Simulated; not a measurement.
AlH5S (SMILES [AlH3-][SH2+])

```yaml
atoms:
  - { symbol: Al, position_ang: [-0.5727, -0.7876, -0.5444] }
  - { symbol: S, position_ang: [0.8560, 0.8489, 0.8522] }
  - { symbol: H, position_ang: [-0.2243, -2.1446, 0.2448] }
  - { symbol: H, position_ang: [-1.9693, -0.0530, -0.2361] }
  - { symbol: H, position_ang: [0.1801, -0.4876, -1.9329] }
  - { symbol: H, position_ang: [0.4683, 0.4293, 2.0914] }
  - { symbol: H, position_ang: [2.0017, 0.1094, 0.9020] }
```

Computed with RKS PBE/def2-SVPD.

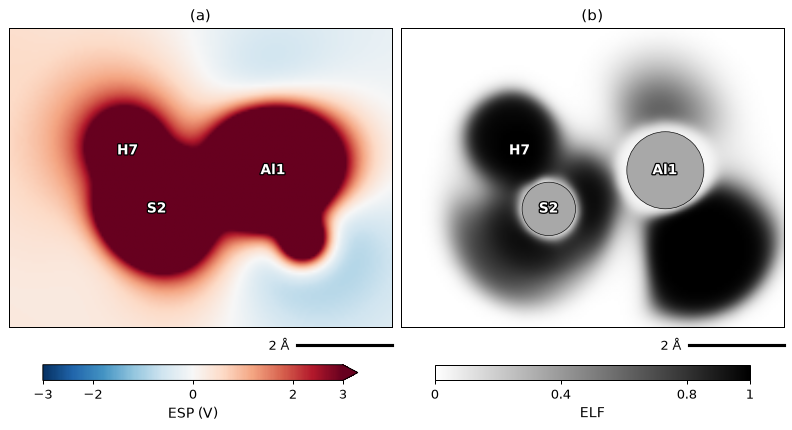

Figure 1. (a) electrostatic potential; (b) ELF on the plane of atoms Al1, S2 and H7. Grey discs cover the atomic cores in the ELF map.

Question: Describe what can be read from this map.

Answer:
- The section cuts through Al, S and H sites.
- Al–S (2.58 Å): the ELF peaks at about 0.95 in the valence shell of S, 0.9 Å from its nucleus, and is about 0.85 at the midpoint.
- S–H (1.36 Å): the ELF climbs to about 1 towards the hydrogen, as it does in any bond to H.
- The ELF also peaks beside S2, away from the bonds: lone-pair regions.
- In this plane, outside the dense part of the molecule, the potential is most negative (−0.9 V) near H4 and H5, which lies off the plane.

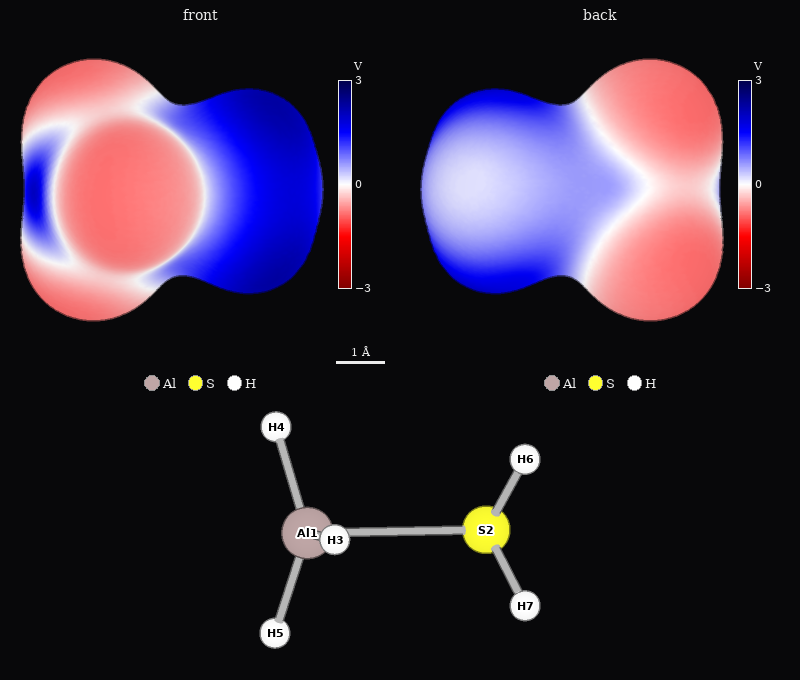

Figure 2. The electrostatic potential painted on the density surface at 0.002 e/bohr³, seen from the front and from behind; red is negative and blue positive. The bare structure is drawn below in the same view.

Question: Which sites attract a positive test charge, and which a negative one?

Answer: A positive charge is drawn to the negative regions and a negative charge to the positive ones. The most negative region (about −0.9 V) lies over H3, H4 and H5, the most positive (about +2.2 V) over H6 and H7.

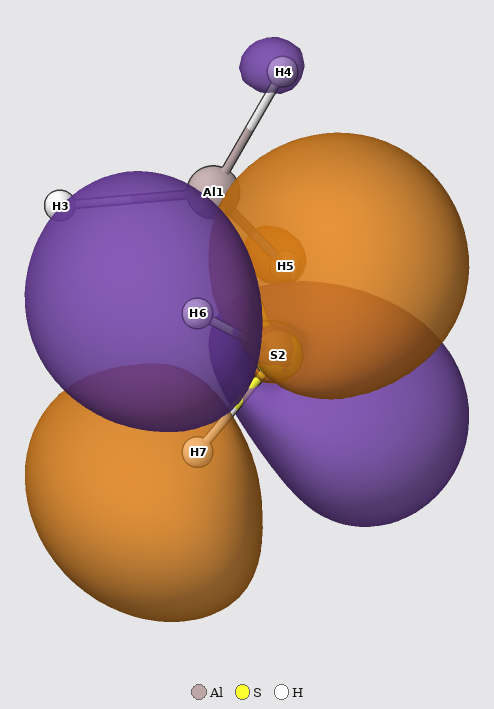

Figure 3. The LUMO at ±0.06 Å⁻³ᐟ² (orange and purple are the two phases), seen at an oblique angle.

Question: Describe this orbital and give its energy.

Answer: By Hirshfeld shares it lies mainly on S2 (about 55 %), H6 (about 20 %) and H7 (about 20 %). Its energy is −1.64 eV.

The PBE/def2-SVPD relaxation behind this (7 atoms in its input) needed 16 s (wall time) on one thread of Arm Neoverse V1, with a peak memory of 0.15 GiB. Launch command: `dft run input.yaml --threads 1 --pin off --max-ram 2048MiB --backend cpu --events-out ev --progress --plain --runs-dir out`. The host was shared, so the time is rough. The program was a development build.
